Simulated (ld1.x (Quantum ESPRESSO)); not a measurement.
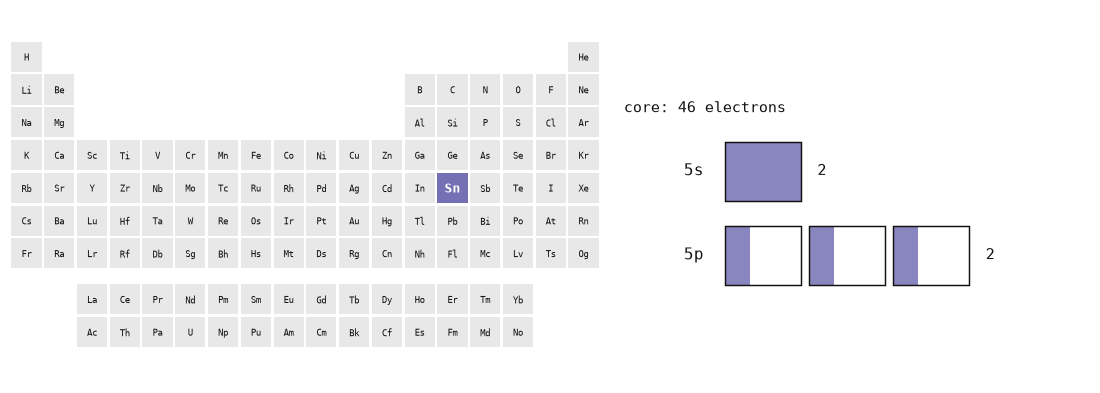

Figure 1. Left, the place of tin in the periodic table; right, the valence shells of the reference configuration: a box for each of the 2l + 1 orbitals, shaded by the share of the shell that is filled, with the electron count at the right.

**Pseudopotential generation for Sn**

- system: tin (Sn, Z = 50), core [Kr] 4d10, reference valence 5s2 5p2, valence charge 4.
- method: RRKJ potential, PBEsol, non-relativistic, made with ld1.x (Quantum ESPRESSO) 7.5

The input:
```
 &input
   title='Sn', zed=50., rel=0, dft='PBESOL', iswitch=3,
   config='[Kr] 4d10 5s2 5p2 5d-2',
   nld=3, rlderiv=2.05, eminld=-3.0, emaxld=5.0, deld=0.02
 /
 &inputp
   pseudotype=2, tm=.false., lloc=2,
   nlcc=.true.,
   file_pseudopw='Sn.UPF', file_wfcaegen='ae.wfc', file_wfcncgen='nc.wfc', file_beta='beta', file_chi='chi'
 /
3
5S  1  0   2.00   0.00  1.70  1.70  0.0
5P  2  1   2.00   0.00  1.85  1.85  0.0
5D  3  2  -2.00   0.25  1.90  1.90  0.0
 &test
   configts(1)='5s2 5p2'
 /
```

Hardware: 1 CPU thread, shared host.

Launched with:
```bash
ld1.x < Sn.in > Sn.out
```

Output:
```
     Program LD1 v.7.5
     --------------------------- All-electron run ----------------------------

     Sn

     atomic number is 50.00
     dft =PBESOL   lsd =0 sic =0 latt =0  beta=0.20 tr2=1.0E-14
     Exchange-correlation= PBESOL
                           (   1   4  10   8   0   0   0)
     mesh =1243 r(mesh) = 100.78374 a.u. xmin = -7.00 dx = 0.01250
     1 Ry =  13.60569312 eV

     n l     nl                  e(Ry)          e(Ha)          e(eV)
     1 0     1S 1( 2.00)     -2054.7996     -1027.3998    -27956.9732
     2 0     2S 1( 2.00)      -303.1840      -151.5920     -4125.0291
     2 1     2P 1( 6.00)      -283.6584      -141.8292     -3859.3697
     3 0     3S 1( 2.00)       -58.2939       -29.1470      -793.1292
     3 1     3P 1( 6.00)       -50.2413       -25.1207      -683.5682
     4 0     4S 1( 2.00)        -9.1024        -4.5512      -123.8447
     4 1     4P 1( 6.00)        -6.4248        -3.2124       -87.4138
     3 2     3D 1(10.00)       -35.2945       -17.6472      -480.2059
     4 2     4D 1(10.00)        -2.0015        -1.0007       -27.2317
     5 0     5S 1( 2.00)        -0.7239        -0.3620        -9.8496
     5 1     5P 1( 2.00)        -0.2780        -0.1390        -3.7831

     final scf error:  9.0E-15 reached in  37 iterations

     Etot =  -12044.566580 Ry,   -6022.283290 Ha, -163874.676686 eV

     Ekin =   12039.325928 Ry,    6019.662964 Ha,  163803.373978 eV
     Encl =  -28644.340520 Ry,  -14322.170260 Ha, -389726.106832 eV
     Eh   =    4876.518177 Ry,    2438.259088 Ha,   66348.409822 eV
     Exc  =    -316.070164 Ry,    -158.035082 Ha,   -4300.353654 eV

     normalization and overlap integrals

     s(1S/1S) =  1.000000  <r> =   0.0304  <r2> =    0.0012  r(max) =   0.0203
     s(2S/2S) =  1.000000  <r> =   0.1315  <r2> =    0.0203  r(max) =   0.1123
     s(2P/2P) =  1.000000  <r> =   0.1121  <r2> =    0.0153  r(max) =   0.0874
     s(3S/3S) =  1.000000  <r> =   0.3528  <r2> =    0.1421  r(max) =   0.3208
     s(3P/3P) =  1.000000  <r> =   0.3438  <r2> =    0.1369  r(max) =   0.3051
     s(4S/4S) =  1.000000  <r> =   0.8490  <r2> =    0.8157  r(max) =   0.7695
     s(4P/4P) =  1.000000  <r> =   0.8991  <r2> =    0.9238  r(max) =   0.7989
     s(3D/3D) =  1.000000  <r> =   0.3148  <r2> =    0.1174  r(max) =   0.2530
     s(4D/4D) =  1.000000  <r> =   1.0895  <r2> =    1.4110  r(max) =   0.8829
     s(5S/5S) =  1.000000  <r> =   2.4937  <r2> =    7.1032  r(max) =   2.0917
     s(5P/5P) =  1.000000  <r> =   3.2433  <r2> =   12.2951  r(max) =   2.5869

     ------------------------ End of All-electron run ------------------------

     --------------------- Generating NC pseudopotential ---------------------

      Generating local pot.: lloc=2, matching radius rcloc =   1.9000

      Computing core charge for nlcc:

       r > 1.78 : true rho core
       r < 1.78 : rho core = a sin(br)/r    a=   3.42  b=   1.52

      Integrated core pseudo-charge :   5.14
     Message from routine compute phi:
     negative determinant

      ld=   0.607407 f2ae -1.356268 faenor  0.173088
           0        1244        1243   100.78373611682032

 %%%%%%%%%%%%%%%%%%%%%%%%%%%%%%%%%%%%%%%%%%%%%%%%%%%%%%%%%%%%%%%%%%%%%%%%%%%%%%
     Error in routine compute_chi (1):
     n is too large
 %%%%%%%%%%%%%%%%%%%%%%%%%%%%%%%%%%%%%%%%%%%%%%%%%%%%%%%%%%%%%%%%%%%%%%%%%%%%%%

     stopping ...
```

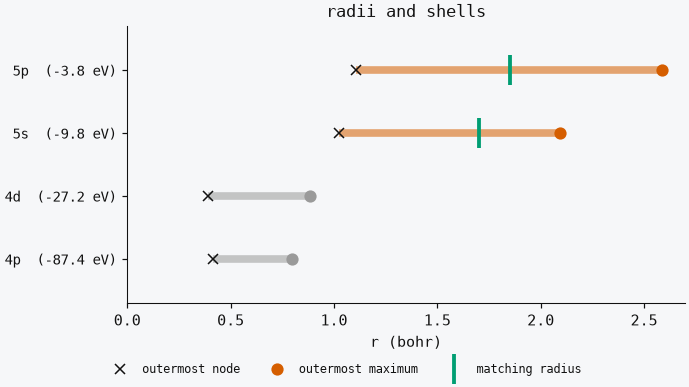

Figure 2. Outer shells of the all-electron reference atom: each bar runs from the outermost node (or the nucleus) to the outermost maximum of u(r); the tick is the radius chosen for the pseudo-wave. Shells without a tick have no pseudo-wave of their own. Levels, nodes and maxima are from ld1.x, non-relativistic.

- Radii against the shells: 5s: 1.70 bohr, between node and maximum; 5p: 1.85 bohr, between node and maximum.

What the run reported:

```tsv
quantity	value
outcome	ended with an error
```

What went wrong:

The generator stopped with the message “compute_chi: n is too large”. In words: the routine that builds χ = (ε − T − V_loc)φ ran off the radial mesh.

Run time: the run behind this lasted 0.11 s of wall time on one thread (processor not recorded).
